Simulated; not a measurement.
# CdS: single-point calculation

- system: CdS (6 atoms in the cell)
- method: DFT, PBE, plane waves, PAW, no spin polarisation

The structure was made by a generator, so it may or may not be a known phase. Some settings of this run were made unusual or wrong on purpose. Figures and captions count atoms from 1; the log counts them from 0 in places.

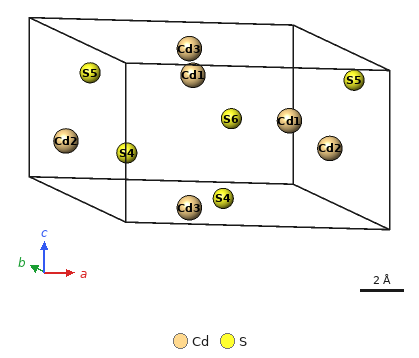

**Figure 1.** The input geometry (ball-and-stick view of the cell of the calculation, seen slightly off an axis; atoms are numbered from 1 in the order of the input).

The input
```yaml
crystal:
  lattice:
    - [12.47924262, 5.0e-08, 0.0]
    - [-6.23962136, 10.8073411, 0.0]
    - [0.0, 0.0, 7.56296164]
  atoms:
    - { symbol: Cd, position: [0.620162, 0.0, 0.6666666667] }
    - { symbol: Cd, position: [0.0, 0.620162, 0.3333333333] }
    - { symbol: Cd, position: [0.379838, 0.379838, 0.0] }
    - { symbol: S, position: [0.369323, 0.0, 0.1666666667] }
    - { symbol: S, position: [0.0, 0.369323, 0.8333333333] }
    - { symbol: S, position: [0.630677, 0.630677, 0.5] }
basis:
  ecutwfc: 420
kpoints:
  mp_grid: { grid: [6, 6, 8] }
hamiltonian:
  xc: pbe
scf:
  occupations: { method: gaussian, width: 0.02 }
  max_iter: 80
output:
  forces: true
  eigenvalues: true
  stress: true
```

Machine: 4 threads of Arm Neoverse N1, 24 GiB of memory available, shared host.

Launch command:
```bash
dft run input.yaml --threads 4 --pin off --max-ram 8192MiB --backend cpu --events-out ev --progress --plain --runs-dir out
```

Output
```
Engine: dft, aarch64-unknown-linux-gnu
Pseudopotentials: kind: paw
Pseudopotential: Cd, paw, valence charge 20, recommended cutoff 420 eV (normal), Cd.paw
Pseudopotential: S, paw, valence charge 6, recommended cutoff 420 eV (normal), S.paw
Functional definition: PBE
  parameter kappa = 0.804
  parameter beta = 0.06672455060314922
  exchange = pbe_x(kappa = kappa, mu = beta*pi^2/3)
  correlation = pbe_c(beta = beta)
Crystal: 6 atoms, lattice volume = 1019.997 Å³
Basis set: ecut = 420 eV, 19993 PW (Γ), exchange–correlation on 180×180×108 points (8 copies of the dense FFT grid, shifted against one another)
Bands: 47, of which v1, the nominal top of the filled ones, is band 39 counted from 1 (38 counted from 0)
Symmetry: 6 space group operations
Space group: P3221 (ITA 154), of the structure as read, at distance tolerance 1.0e-4 Å
k-points: 44 of 288 (time reversal used)
Non-local potential: Cd, projectors of the file, l = 0: 3, l = 1: 2, l = 2: 2, l = 3: 1
Non-local potential: S, projectors of the file, l = 0: 2, l = 1: 2, l = 2: 2
PAW form: soft (Blöchl's): semilocal exchange-correlation on the pseudo side does not see the compensation charge
PAW one-centre angular grid: Cd, 590 points (default); XC on 64 Gauss nodes
PAW one-centre angular grid: S, 110 points (default); XC on 64 Gauss nodes
Initial density: superposition of atomic densities (neutral atoms: chi_scale 0, normalization atom), corrected by the library's trained network
Initial wavefunctions: pseudopotential atomic-orbital guess
Functional: x = pbe(κ = 0.804, μ = 0.2195149727645171), c = pbe(β = 0.06672455060314922)
SCF iter   1: F=—  HF=-27458.326955 eV  |F-HF|=—  |Δ(HF+E_count)|=         —  Δρ=2.66e-2  dr2=3.79e1  ethr=1.77e-3  ⟨swp⟩=6.5  Hψ=7409  notcnv=0  defer=2
preconditioner: auto → Resta (q_TF=auto, 1.777 Å⁻¹)  ε∞=2.2  [insulator: Δε(μ)=0.359 eV  Ē_g=7.664 eV  σ=0.020 eV  W_gap=1.00  n_scr=112 (ndim 8)  ℏωp=8.5 eV  f_vac=0.627  D(μ)=0.00/eV (n_scr^D=0)  ε∞_Penn≈2.2  vacuum switching on, ρ_ref=4.3e-3 e/Å³]
SCF iter   2: F=—  HF=-27466.693342 eV  |F-HF|=—  |Δ(HF+E_count)|=    8.37e0  Δρ=3.49e-2  dr2=4.64e1  ethr=1.77e-3  ⟨swp⟩=5.0  Hψ=5217  notcnv=0  defer=94
preconditioner: auto → LDOS  [metal: Δε(μ)=0.003 eV  Ē_g=9.000 eV  σ=0.020 eV  W_gap=0.07  n_scr=112 (ndim 8)  ℏωp=8.5 eV  f_vac=0.616  D(μ)=43.18/eV (n_scr^D=378)  β→1.0]
SCF iter   3: F=—  HF=-27458.874283 eV  |F-HF|=—  |Δ(HF+E_count)|=    7.82e0  Δρ=1.61e-2  dr2=7.75e0  ethr=1.77e-3  ⟨swp⟩=4.2  Hψ=4529  notcnv=0  defer=33
SCF iter   4: F=—  HF=-27457.944262 eV  |F-HF|=—  |Δ(HF+E_count)|=   9.30e-1  Δρ=2.18e-2  dr2=7.87e0  ethr=1.77e-3  ⟨swp⟩=3.0  Hψ=3034  notcnv=0  defer=30
SCF iter   5: F=—  HF=-27457.110465 eV  |F-HF|=—  |Δ(HF+E_count)|=   8.34e-1  Δρ=8.17e-3  dr2=2.69e0  ethr=1.77e-3  ⟨swp⟩=2.2  Hψ=2629  notcnv=0  defer=30
SCF iter   6: F=—  HF=-27456.773889 eV  |F-HF|=—  |Δ(HF+E_count)|=   3.37e-1  Δρ=5.95e-3  dr2=1.55e0  ethr=1.77e-3  ⟨swp⟩=1.0  Hψ=2420  notcnv=0  defer=30
SCF iter   7: F=—  HF=-27456.526216 eV  |F-HF|=—  |Δ(HF+E_count)|=   2.48e-1  Δρ=2.77e-3  dr2=3.60e-1  ethr=1.77e-3  ⟨swp⟩=1.0  Hψ=2038  notcnv=0  defer=30
SCF iter   8: F=—  HF=-27456.491586 eV  |F-HF|=—  |Δ(HF+E_count)|=   3.46e-2  Δρ=1.58e-3  dr2=9.24e-2  ethr=4.62e-4  ⟨swp⟩=2.0  Hψ=2614  notcnv=0  defer=30
SCF iter   9: F=—  HF=-27456.493974 eV  |F-HF|=—  |Δ(HF+E_count)|=   2.39e-3  Δρ=1.55e-3  dr2=9.59e-2  ethr=1.19e-4  ⟨swp⟩=2.0  Hψ=2223  notcnv=0  defer=30
SCF iter  10: F=—  HF=-27456.519757 eV  |F-HF|=—  |Δ(HF+E_count)|=   2.58e-2  Δρ=2.38e-3  dr2=2.94e-1  ethr=1.19e-4  ⟨swp⟩=2.5  Hψ=2250  notcnv=0  defer=30  recentre
SCF iter  11: F=—  HF=-27456.484684 eV  |F-HF|=—  |Δ(HF+E_count)|=   3.51e-2  Δρ=3.63e-4  dr2=1.33e-3  ethr=1.19e-4  ⟨swp⟩=2.8  Hψ=2741  notcnv=0  defer=30
SCF iter  12: F=—  HF=-27456.486914 eV  |F-HF|=—  |Δ(HF+E_count)|=   2.23e-3  Δρ=6.67e-4  dr2=2.31e-2  ethr=1.71e-6  ⟨swp⟩=2.1  Hψ=3895  notcnv=0  defer=41
SCF iter  13: F=—  HF=-27456.484731 eV  |F-HF|=—  |Δ(HF+E_count)|=   2.18e-3  Δρ=5.42e-5  dr2=8.68e-5  ethr=1.71e-6  ⟨swp⟩=2.0  Hψ=3224  notcnv=0  defer=40
SCF iter  14: F=—  HF=-27456.484723 eV  |F-HF|=—  |Δ(HF+E_count)|=   7.23e-6  Δρ=2.33e-5  dr2=1.67e-5  ethr=1.11e-7  ⟨swp⟩=2.0  Hψ=2167  notcnv=0  defer=40
SCF iter  15: F=—  HF=-27456.484724 eV  |F-HF|=—  |Δ(HF+E_count)|=   9.10e-7  Δρ=4.35e-5  dr2=1.80e-5  ethr=2.14e-8  ⟨swp⟩=1.0  Hψ=2023  notcnv=0  defer=40
SCF iter  16: F=—  HF=-27456.484724 eV  |F-HF|=—  |Δ(HF+E_count)|=   4.88e-7  Δρ=1.74e-5  dr2=6.16e-6  ethr=2.14e-8  ⟨swp⟩=1.0  Hψ=2023  notcnv=0  defer=40
SCF iter  17: F=—  HF=-27456.484724 eV  |F-HF|=—  |Δ(HF+E_count)|=   1.74e-7  Δρ=1.39e-5  dr2=3.50e-6  ethr=7.90e-9  ⟨swp⟩=1.0  Hψ=2023  notcnv=0  defer=40
SCF iter  18: F=-27456.484723 eV  HF=-27456.484723 eV  |F-HF|=4.01e-8  |Δ(HF+E_count)|=   2.65e-7  Δρ=2.46e-6  dr2=9.12e-8  ethr=1.28e-10  ⟨swp⟩=10.3  Hψ=7939  notcnv=0
SCF 1 converged in 18 iterations: F = -27456.484723 eV  dr2 = 9.12e-8
  greatest PAW one-centre occupation: 1.000 electrons in one spin orbital (limit 2), on the Cd atom at site 2 (counted from 0), in its partial waves of l = 0
```

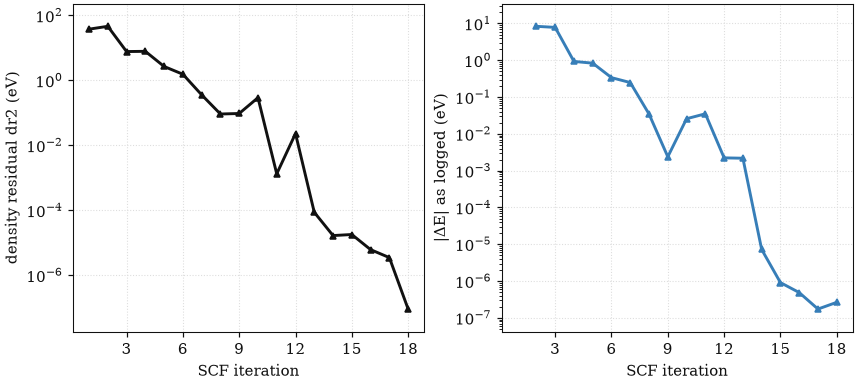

**Figure 2.** Convergence of the self-consistent field: density residual dr2 and size of the energy change against the SCF iteration. The residual falls unevenly and jumps up by a factor of two or more 2 times on the way down.

```
SCF converged after 18 iterations
Free energy (F): -27456.484723 eV
Harris-Foulkes:  -27456.484723 eV  (|F-HF|=4.01e-8)
Internal energy: -27456.476099 eV  (E = F + TS)
E sigma→0 (E₀):  -27456.480411 eV
Entropy (-TS):   -0.008625 eV (-1.437 meV/atom)
Fermi energy:    -4.115574 eV
--- Per-component energies (eV) ---
  E_band       = -2316.699224
  E_kinetic    = 1820.379646
  E_local      = -18946.636845  (includes V_loc(G=0)·N_el)
  E_nonlocal   = 183.833864
  E_hartree    = 8583.271786
  E_xc         = -802.617251
  E_vxc        = -900.360592  (∫ρ·V_xc dr)
  E_paw        = -14052.060559  (= ΣΔE_a)
  E_vpaw       = -1640.470625  (= ΣTr[D̂ρ^β])
  E_aug_tail   = 0.000045  (compensation charges beyond the density's cutoff)
  E_ewald      = -4242.646785
  E_smearing   = -0.008625  (= −TS)
  E_closure    = 0.000000  (closes the sum)
  Σ components = -27456.484723   (vs F -27456.484723, Δ=0.00e0)
--- Forces (eV/Å), atoms counted from 1 ---
  atom   1  Cd    -0.02314297    -0.00000000    -0.00000000
  atom   2  Cd     0.01157149    -0.02004240     0.00000000
  atom   3  Cd     0.01157149     0.02004240     0.00000000
  atom   4  S      0.03673822     0.00000000     0.00000000
  atom   5  S     -0.01836911     0.03181623    -0.00000000
  atom   6  S     -0.01836911    -0.03181623    -0.00000000
  max |Σ_I F_I| component: 3.47e-18 eV/Å
--- Stress (GPa, compression-positive) ---
       -0.417180      -0.000000      -0.000000
       -0.000000      -0.417180      -0.000000
       -0.000000      -0.000000      -0.398096
  P = ⅓ Tr σ = -0.4108 GPa (-4.108 kbar)
--- Band table (eV; the first three rows and the last of 44) ---
  k-point 0: bands = ["-105.1640", "-105.1640", "-105.1640", "-66.2303", "-66.2303", "-66.2303", "-66.2279", "-66.2279", "-66.2279", "-66.2257", "-66.2257", "-66.2257", "-14.2477", "-14.2474", "-14.2474", "-11.0217", "-11.0217", "-11.0216", "-11.0208", "-11.0207", "-11.0207", "-11.0182", "-11.0181", "-11.0181", "-11.0151", "-11.0151", "-11.0151", "-11.0149", "-11.0149", "-11.0149", "-4.6449", "-4.6449", "-4.5780", "-4.1861", "-4.1538", "-4.1538", "-4.1484", "-4.1362", "-4.1362", "-4.1351", "-4.0193", "-4.0193", "0.0942", "0.0942", "0.0968", "0.3174", "0.4874"]
  k-point 1: bands = ["-105.1640", "-105.1640", "-105.1640", "-66.2303", "-66.2303", "-66.2303", "-66.2279", "-66.2279", "-66.2279", "-66.2257", "-66.2257", "-66.2257", "-14.2477", "-14.2474", "-14.2473", "-11.0218", "-11.0217", "-11.0216", "-11.0208", "-11.0208", "-11.0207", "-11.0182", "-11.0181", "-11.0181", "-11.0151", "-11.0151", "-11.0151", "-11.0150", "-11.0149", "-11.0149", "-4.6527", "-4.6319", "-4.5851", "-4.1804", "-4.1565", "-4.1535", "-4.1491", "-4.1392", "-4.1389", "-4.1283", "-4.0267", "-4.0123", "0.1050", "0.1079", "0.1304", "0.3273", "0.3918"]
  k-point 2: bands = ["-105.1640", "-105.1640", "-105.1640", "-66.2303", "-66.2303", "-66.2303", "-66.2279", "-66.2279", "-66.2279", "-66.2257", "-66.2257", "-66.2257", "-14.2476", "-14.2474", "-14.2473", "-11.0218", "-11.0217", "-11.0216", "-11.0208", "-11.0208", "-11.0207", "-11.0181", "-11.0181", "-11.0181", "-11.0151", "-11.0151", "-11.0151", "-11.0150", "-11.0149", "-11.0149", "-4.6543", "-4.6170", "-4.6024", "-4.1697", "-4.1620", "-4.1547", "-4.1500", "-4.1454", "-4.1442", "-4.1078", "-4.0322", "-4.0118", "0.1316", "0.1495", "0.2038", "0.2430", "0.2569"]
  k-point 43: bands = ["-105.1640", "-105.1640", "-105.1640", "-66.2303", "-66.2303", "-66.2303", "-66.2279", "-66.2279", "-66.2279", "-66.2257", "-66.2257", "-66.2257", "-14.2474", "-14.2474", "-14.2474", "-11.0217", "-11.0217", "-11.0217", "-11.0207", "-11.0207", "-11.0207", "-11.0181", "-11.0180", "-11.0180", "-11.0151", "-11.0151", "-11.0151", "-11.0149", "-11.0149", "-11.0149", "-4.6693", "-4.6055", "-4.6055", "-4.1690", "-4.1690", "-4.1487", "-4.1487", "-4.1478", "-4.1464", "-4.0619", "-4.0619", "-4.0099", "-0.0658", "0.0492", "0.0492", "0.3461", "0.3802"]
```

What the run reported

| quantity | value |
| --- | --- |
| outcome | converged |
| space group (tolerance 0.01 Å) | P3₂21 (154) |
| electrons treated | 78 |
| free energy | −27456.4847 eV |
| Fermi energy | −4.116 eV |
| gap on the k-point mesh | none (metallic) |
| pressure | −0.41 GPa |
| largest force (length of the vector) | 0.037 eV/Å |
| wall time | 2.1 min (CPU time 8.4 min) |
| peak memory | 2.2 GiB |

What went wrong

A setting was made wrong on purpose: a lattice typed in bohr (`crystal.lattice`). Numbers in bohr are read as ångström, so the cell is 1.89 times too large and the atoms hardly bond. The program still converged, but the numbers can't be taken as results for the intended system.
